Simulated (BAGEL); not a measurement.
# doublet AlH2O2F+: levels of theory compared

We compute a comparison of 4 runs (UHF/3-21G, ROHF/6-31G*, UHF/6-31G*, ROHF/def2-SVPD) of doublet AlH2O2F+. 

Program for the calculation: BAGEL 1.2.2.

## 1. The system as given

AlH2O2F+: 6 atoms, total charge +1, spin state doublet. As SMILES of the parent species, `[OH][Al]([OH])[F]`. The coordinates come from a PBE0-D4/def2-TZVP relaxation. This is one conformer, not always the lowest. That shape belongs to the parent species and isn't relaxed for this state.

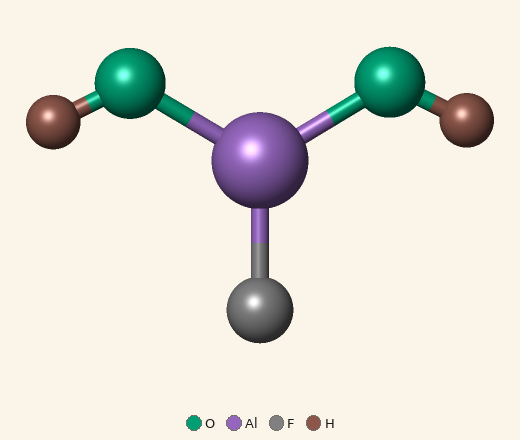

The structure, seen from a chosen angle (oxygen teal, aluminium purple, fluorine grey, hydrogen brown).

## 2. A single-point energy at UHF/3-21G (density fitting with qzvpp-jkfit) (run 1)

Contents of calc.json:

```json
{ "bagel" : [

{
  "title" : "molecule",
  "basis" : "3-21g",
  "df_basis" : "qzvpp-jkfit",
  "angstrom" : true,
  "geometry" : [
    { "atom" : "O", "xyz" : [   -0.572600,    1.327600,   -0.678800 ] },
    { "atom" : "Al", "xyz" : [   -0.045500,   -0.145500,   -0.067500 ] },
    { "atom" : "O", "xyz" : [    1.058000,   -0.139600,    1.199000 ] },
    { "atom" : "F", "xyz" : [   -0.598500,   -1.564400,   -0.695900 ] },
    { "atom" : "H", "xyz" : [   -1.198300,    1.397500,   -1.397100 ] },
    { "atom" : "H", "xyz" : [    1.399100,   -0.939600,    1.594000 ] }
  ]
},
{
  "title" : "uhf",
  "charge" : 1,
  "nopen" : 1
},
{
  "title" : "print",
  "file" : "orbitals.molden",
  "orbitals" : true
}

]}
```

On the command line:

```console
$ BAGEL_NUM_THREADS=1 BAGEL calc.json > calc.out
```

The program printed:

```text
* using 1 threads per process

  ===============================================================
  ===============================================================

  *** Geometry ***

  { "atom" : "O", "xyz" : [     -1.082057,      2.508800,     -1.282746 ] },
  { "atom" : "Al", "xyz" : [     -0.085983,     -0.274955,     -0.127557 ] },
  { "atom" : "O", "xyz" : [      1.999330,     -0.263806,      2.265782 ] },
  { "atom" : "F", "xyz" : [     -1.131001,     -2.956288,     -1.315060 ] },
  { "atom" : "H", "xyz" : [     -2.264459,      2.640892,     -2.640136 ] },
  { "atom" : "H", "xyz" : [      2.643916,     -1.775587,      3.012223 ] },

  Number of auxiliary basis functions:      395

  Since a DF basis is specified, we compute 2- and 3-index integrals:
    o Being stored without compression. Storage requirement is 0.006 GB

  Number of basis functions:       44
  Number of electrons      :       40

    * METHOD: MOLECULE                             0.09

  *** Open-shell HF ***

  === Nuclear Repulsion ===
   161.3601372237

      * DIIS with orbital gradients will be used.

  === UHF iteration (3-21g) ===
      0       -489.15851598          0.06249975           0.03
      1       -489.28918408          0.03461394           0.03
      2       -489.31991164          0.01885794           0.03
[... 18 lines of this table left out ...]
     21       -489.33399311          0.00000001           0.03
    * SCF iteration converged.

    * S^2 (UHF) is 0.8671

    * Permanent dipole moment:
           (   -0.215075,    -0.552986,    -0.244355) a.u.

    * METHOD: UHF                                  0.73

    * METHOD: PRINT                                0.00

  ===============================================================
```

Wall time 0.98 s (1 thread of Arm Neoverse V2, shared host).

## 3. The energy at ROHF/6-31G(d) (density fitting with qzvpp-jkfit, spherical functions) (run 2)

Contents of input.json:

```json
{ "bagel" : [

{
  "title" : "molecule",
  "basis" : "6-31gs.json",
  "df_basis" : "qzvpp-jkfit",
  "angstrom" : true,
  "geometry" : [
    { "atom" : "O", "xyz" : [   -0.572600,    1.327600,   -0.678800 ] },
    { "atom" : "Al", "xyz" : [   -0.045500,   -0.145500,   -0.067500 ] },
    { "atom" : "O", "xyz" : [    1.058000,   -0.139600,    1.199000 ] },
    { "atom" : "F", "xyz" : [   -0.598500,   -1.564400,   -0.695900 ] },
    { "atom" : "H", "xyz" : [   -1.198300,    1.397500,   -1.397100 ] },
    { "atom" : "H", "xyz" : [    1.399100,   -0.939600,    1.594000 ] }
  ]
},
{
  "title" : "rohf",
  "charge" : 1,
  "nopen" : 1
},
{
  "title" : "print",
  "file" : "orbitals.molden",
  "orbitals" : true
}

]}
```

The basis set 6-31G* is read from a file made from the Basis Set Exchange's data (not shown).

On the command line:

```console
$ BAGEL_NUM_THREADS=1 BAGEL input.json > input.out
```

The program printed:

```text
* using 1 threads per process

  ===============================================================
  ===============================================================

  *** Geometry ***

  { "atom" : "O", "xyz" : [     -1.082057,      2.508800,     -1.282746 ] },
  { "atom" : "Al", "xyz" : [     -0.085983,     -0.274955,     -0.127557 ] },
  { "atom" : "O", "xyz" : [      1.999330,     -0.263806,      2.265782 ] },
  { "atom" : "F", "xyz" : [     -1.131001,     -2.956288,     -1.315060 ] },
  { "atom" : "H", "xyz" : [     -2.264459,      2.640892,     -2.640136 ] },
  { "atom" : "H", "xyz" : [      2.643916,     -1.775587,      3.012223 ] },

  Number of auxiliary basis functions:      395

  Since a DF basis is specified, we compute 2- and 3-index integrals:
    o Being stored without compression. Storage requirement is 0.013 GB

  Number of basis functions:       64
  Number of electrons      :       40

    * METHOD: MOLECULE                             0.11

  *** Open-shell HF ***

  === Nuclear Repulsion ===
   161.3601372237

      * DIIS with orbital gradients will be used.

  === ROHF iteration (6-31gs.json) ===
      0       -491.72826824          0.05371457           0.05
      1       -491.88880538          0.03231644           0.05
      2       -491.93089110          0.01932056           0.05
[... 15 lines of this table left out ...]
     18       -491.95979080          0.00000001           0.05
    * SCF iteration converged.

    * S^2 (ROHF) is 0.7500

    * Permanent dipole moment:
           (   -0.228474,    -0.586746,    -0.259560) a.u.

    * METHOD: ROHF                                 1.01

    * METHOD: PRINT                                0.01

  ===============================================================
```

It took 1.3 s on 1 thread of Arm Neoverse V2, shared host.

Run 3 isn't shown in full; the table further down has it.

## 4. The energy at ROHF/def2-SVPD (density fitting with qzvpp-jkfit) (run 4)

Contents of input.json:

```json
{ "bagel": [

{
  "title": "molecule",
  "basis": "def2-svpd.json",
  "df_basis": "qzvpp-jkfit",
  "angstrom": true,
  "geometry": [
    { "atom": "O", "xyz": [   -0.572600,    1.327600,   -0.678800 ] },
    { "atom": "Al", "xyz": [   -0.045500,   -0.145500,   -0.067500 ] },
    { "atom": "O", "xyz": [    1.058000,   -0.139600,    1.199000 ] },
    { "atom": "F", "xyz": [   -0.598500,   -1.564400,   -0.695900 ] },
    { "atom": "H", "xyz": [   -1.198300,    1.397500,   -1.397100 ] },
    { "atom": "H", "xyz": [    1.399100,   -0.939600,    1.594000 ] }
  ]
},
{
  "title": "rohf",
  "charge": 1,
  "nopen": 1
},
{
  "title": "print",
  "file": "orbitals.molden",
  "orbitals": true
}

]}
```

The basis set def2-SVPD is read from a file made from the Basis Set Exchange's data (not shown).

On the command line:

```console
$ BAGEL_NUM_THREADS=1 BAGEL input.json > input.out
```

The program printed:

```text
* using 1 threads per process

  ===============================================================
  ===============================================================

  *** Geometry ***

  { "atom" : "O", "xyz" : [     -1.082057,      2.508800,     -1.282746 ] },
  { "atom" : "Al", "xyz" : [     -0.085983,     -0.274955,     -0.127557 ] },
  { "atom" : "O", "xyz" : [      1.999330,     -0.263806,      2.265782 ] },
  { "atom" : "F", "xyz" : [     -1.131001,     -2.956288,     -1.315060 ] },
  { "atom" : "H", "xyz" : [     -2.264459,      2.640892,     -2.640136 ] },
  { "atom" : "H", "xyz" : [      2.643916,     -1.775587,      3.012223 ] },

  Number of auxiliary basis functions:      395

  Since a DF basis is specified, we compute 2- and 3-index integrals:
    o Being stored without compression. Storage requirement is 0.038 GB

  Number of basis functions:      109
  Number of electrons      :       40

    * METHOD: MOLECULE                             0.14

  *** Open-shell HF ***

  === Nuclear Repulsion ===
   161.3601372237

      * DIIS with orbital gradients will be used.

  === ROHF iteration (def2-svpd.json) ===
      0       -491.39605471          0.04385236           0.10
      1       -491.60546554          0.03209584           0.10
      2       -491.67793278          0.01860529           0.10
[... 18 lines of this table left out ...]
     21       -491.73166244          0.00000001           0.10
    * SCF iteration converged.

    * S^2 (ROHF) is 0.7500

    * Permanent dipole moment:
           (   -0.270724,    -0.695124,    -0.307570) a.u.

    * METHOD: ROHF                                 2.36

    * METHOD: PRINT                                0.02

  ===============================================================
```

Wall time 2.7 s (1 thread of Arm Neoverse V2, shared host); peak memory 0.12 GiB.

## 5. All runs side by side

| run | level | energy (Eh) | ⟨S²⟩ | wall time |
| --- | --- | --- | --- | --- |
| 1 | UHF/3-21G (density fitting with qzvpp-jkfit) | -489.333993 | 0.867 | 0.98 s |
| 2 | ROHF/6-31G* (density fitting with qzvpp-jkfit, spherical functions) | -491.959791 | 0.750 | 1.3 s |
| 3 | UHF/6-31G* (density fitting with qzvpp-jkfit, spherical functions) | -491.980423 | 0.855 | 1.8 s |
| 4 | ROHF/def2-SVPD (density fitting with qzvpp-jkfit) | -491.731662 | 0.750 | 2.7 s |

## 6. Outcome

| quantity | value |
| --- | --- |
| run 4: total energy | -491.73166 Eh |
| run 4: ⟨S²⟩ | 0.750 |

What this shows: Spin contamination of the reference: run 1 ⟨S²⟩ = 0.87, run 3 ⟨S²⟩ = 0.85. All runs together took 6.8 s, the longest 2.7 s.
